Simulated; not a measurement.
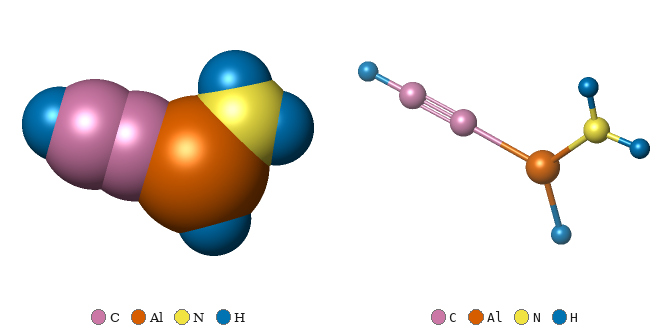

Two views of one molecule.

Which formula does it have?

C₂H₄AlN, 8 atoms: 2 carbon, 4 hydrogen, 1 aluminium and 1 nitrogen.

Which point group does it belong to?

Cs.

How many sets of symmetry-equivalent atoms are there?

8: 1 C, 1 C, 1 Al, 1 N, 1 H, 1 H, 1 H, 1 H.

Name functional groups in it.

Among them: alkyne.

More results for the same structure follow; atom numbers are the same in all pictures, views and colours differ. The geometry was computed by an optimisation with PBE0-D4/def2-TZVP.

### Geometry

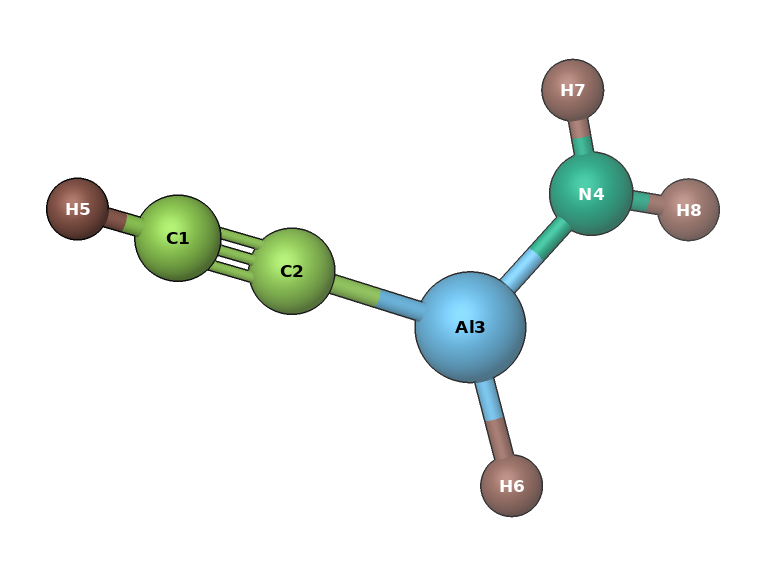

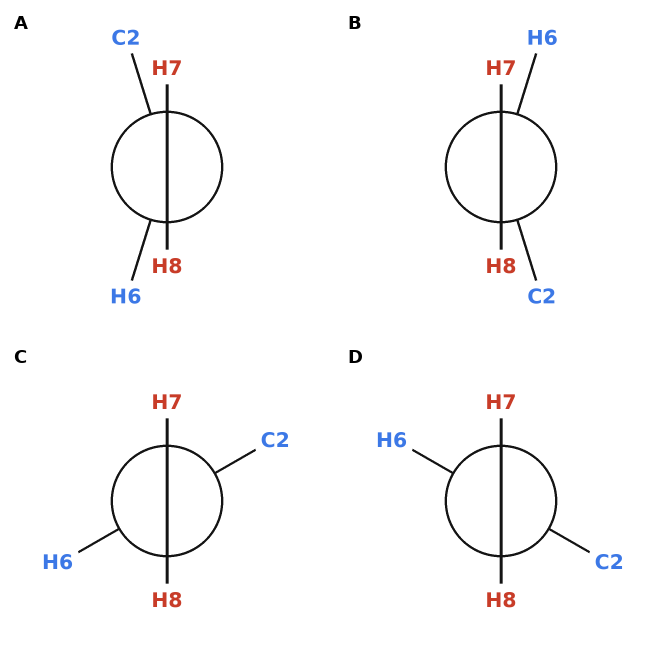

Atoms fade into the background with distance from the viewer. Bonds that would overlap in a projection are set slightly apart.

Which Newman projection shows the view along N4–Al3, with N4 in front?

A. The torsion angle H7–N4–Al3–C2 is 0°, synperiplanar (eclipsed).

### Electronic properties

Method: RKS PBE0-D4/def2-QZVPP.

Computed properties:

- HOMO energy (Kohn–Sham orbital): −7.60 eV
- LUMO energy (Kohn–Sham orbital): −0.98 eV
- HOMO–LUMO gap: 6.61 eV
- dispersion correction: −10.5 kJ/mol

### Charges

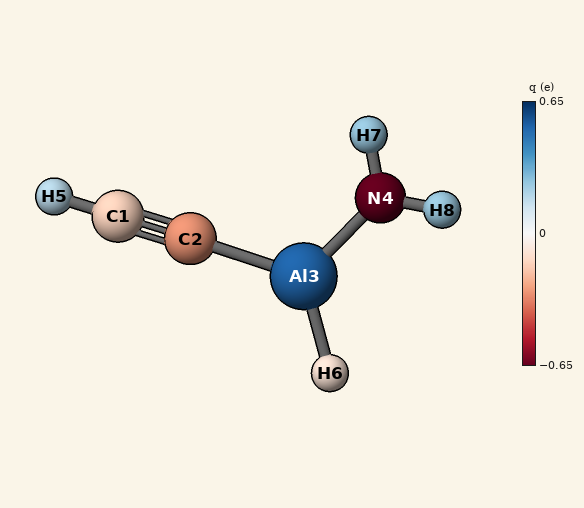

Atoms are coloured by their Mulliken charges. Method: RKS PBE0-D4/def2-TZVP.

Which atom carries the highest charge (most positive or least negative)?

Al3 (0.52 e).

And the lowest?

N4 (−0.65 e).

Give the Mulliken charges atom by atom.

```json
{"atom": "C1", "value (e)": "−0.14"}
{"atom": "C2", "value (e)": "−0.29"}
{"atom": "Al3", "value (e)": "0.52"}
{"atom": "N4", "value (e)": "−0.65"}
{"atom": "H5", "value (e)": "0.17"}
{"atom": "H6", "value (e)": "−0.09"}
{"atom": "H7", "value (e)": "0.24"}
{"atom": "H8", "value (e)": "0.24"}
```

### Vibrations

Harmonic vibrations computed with RKS PBE0-D4/def2-TZVP at a stationary point of the same level.

List the wavenumbers.

18 modes: 122, 186, 284, 400, 429, 527, 558, 596, 723, 738, 740, 844, 1566, 1965, 2129, 3458, 3610, 3702 cm⁻¹.

### Dipole moment

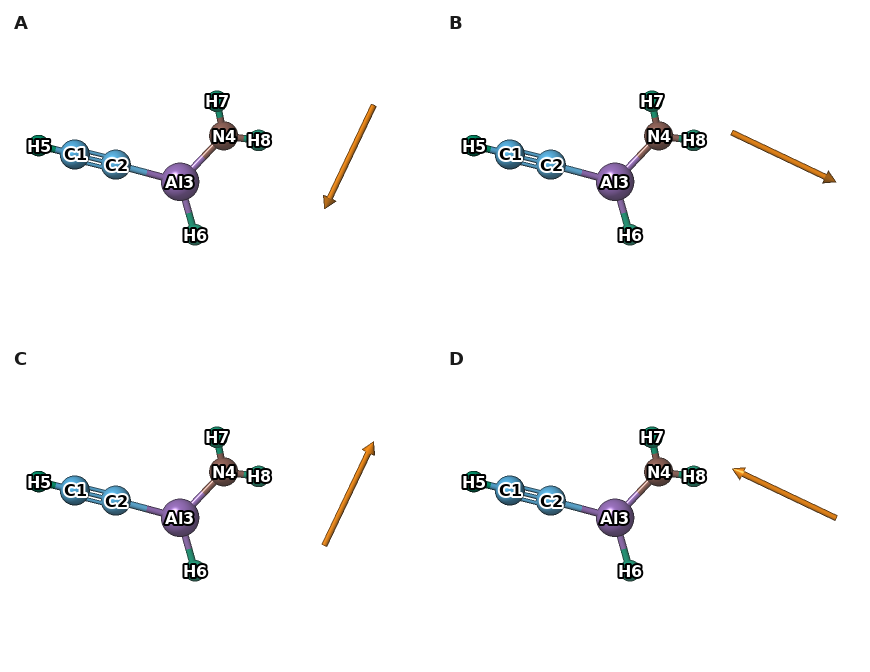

The same molecule four times, each with an arrow. Method: RKS PBE0-D4/def2-TZVP.

Which arrow points along the dipole moment, from the negative to the positive end?

C. The dipole moment is 1.12 D; it points from the side of H6 to the side of H7 (the outermost atoms at the two ends).

Mulliken values depend strongly on the basis set and can even reverse the polarity of a bond.

Wall times with 8 atoms in the input: PBE0-D4/def2-QZVPP single point, 6.5 s; PBE0-D4/def2-TZVP relaxation, 20 s; PBE0-D4/def2-TZVP vibrational analysis, 94 s. They ran on 2 threads of Arm Neoverse V1. Launch command: `dft run in.yaml --threads 2 --pin off --events-out ev --progress --plain --max-ram 4352MiB`. This isn't a like-for-like benchmark. The hosts were shared with other jobs. The program was a development build.
